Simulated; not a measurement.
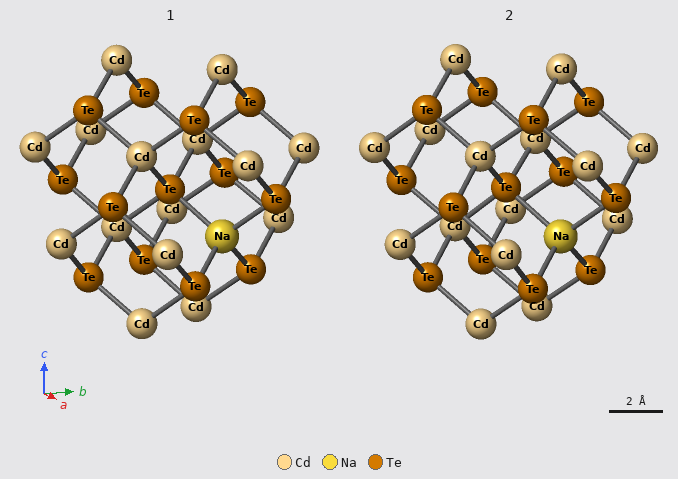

Two geometries of a defect cell of composition Cd31NaTe32 (cell charge −1), drawn at one scale. One is the start of a relaxation, the other its converged end. A ball-and-stick model of the atoms within 5.8 Å of the atom that moves most (axes of the cell of the calculation (origin shifted)), seen slightly off an axis.

Theory: DFT, PBEsol, PAW, plane waves. Settings: plane-wave cutoff 420 eV; k-point mesh 1 × 1 × 1; mesh shifted by (0.25, 0.25, 0.25); no spin polarisation; atoms relaxed in a fixed cell; force threshold 0.03 eV/Å; at most 80 steps.

Which of the two is the end point?

Answer. Structure 2 is the relaxed one. The energy falls by 0.426 eV per cell of the calculation in 3 geometry steps. Largest force component: 0.61 eV/Å at the start, 0.015 eV/Å at the end. The atom that moves furthest is a Te atom (0.16 Å along [−3 −2 2]). By element the largest moves are Te 0.16 Å, Cd 0.10 Å, Na 0.02 Å. The cell stays as it was. Among the contacts that change: Na–Te 2.776 → 2.920 Å, Cd–Te 2.867 → 2.762 Å, Na–Te 2.828 → 2.925 Å, Cd–Te 2.830 → 2.762 Å. Among the angles between lasting bonds that change: Cd–Te–Cd 108.1° → 111.3°, Cd–Te–Na 111.1° → 108.2°, Te–Cd–Te 107.6° → 110.2°. The run took 11 s on 1 × NVIDIA GB300 Max-Q with 8 threads of Arm Neoverse-V2, peak memory 2.5 GiB.

Limits of the set-up: the cell is charged, on a uniform background, and energies carry no finite-size correction.
